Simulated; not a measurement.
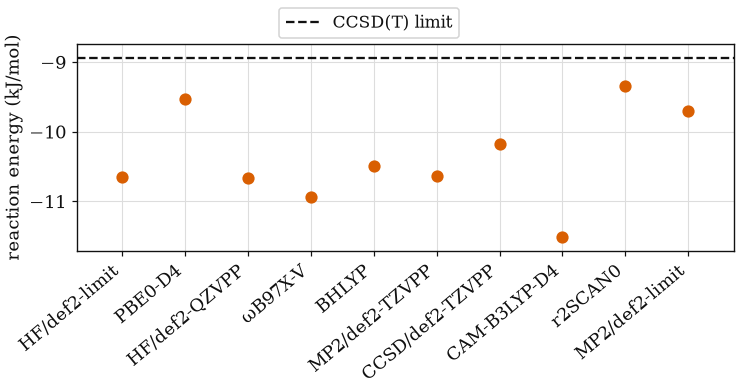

Electronic reaction energy of CH₄ClFO₂Sn (C[O][Sn]([OH])([F])[Cl]) + SiHOCl₃ (O[Si](Cl)(Cl)Cl) → SnH₂O₂ClF ([OH][Sn]([OH])([F])[Cl]) + CH₃Cl₃OSi (CO[Si](Cl)(Cl)Cl) (SMILES in brackets) at several levels (functionals in def2-TZVPP unless a basis is named), isolated molecules at PBE0-D4 triple-zeta geometries, minima by their frequencies, no zero-point or thermal terms. The line is frozen-core CCSD(T) at the basis limit (MP2 extrapolated from triple and quadruple zeta, plus CCSD(T) less MP2 in a smaller set). No dispersion term is added to BHLYP and r2SCAN0. The distance of MP2/def2-TZVPP and CCSD/def2-TZVPP to the limit includes basis error. Core potentials past Kr.

### Which level comes closest to the line (CCSD(T) limit), and which misses most?

Closest r2SCAN0 (−9.3 kJ/mol), against −8.9 kJ/mol; farthest CAM-B3LYP-D4 (−11.5 kJ/mol).

### Give the values.

```csv
level,kJ/mol,less CCSD(T) limit
HF/def2-limit,−10.7,−1.7
PBE0-D4,−9.5,−0.6
HF/def2-QZVPP,−10.7,−1.7
ωB97X-V,−10.9,−2.0
BHLYP,−10.5,−1.6
MP2/def2-TZVPP,−10.6,−1.7
CCSD/def2-TZVPP,−10.2,−1.2
CAM-B3LYP-D4,−11.5,−2.6
r2SCAN0,−9.3,−0.4
MP2/def2-limit,−9.7,−0.8
CCSD(T) limit,−8.9,0.0
```

Note: outer-core shells are correlated without core-valence functions, which makes the correlated values less sure; spin-orbit coupling is left out, and with Sn it can shift these values; one conformer of each flexible molecule.
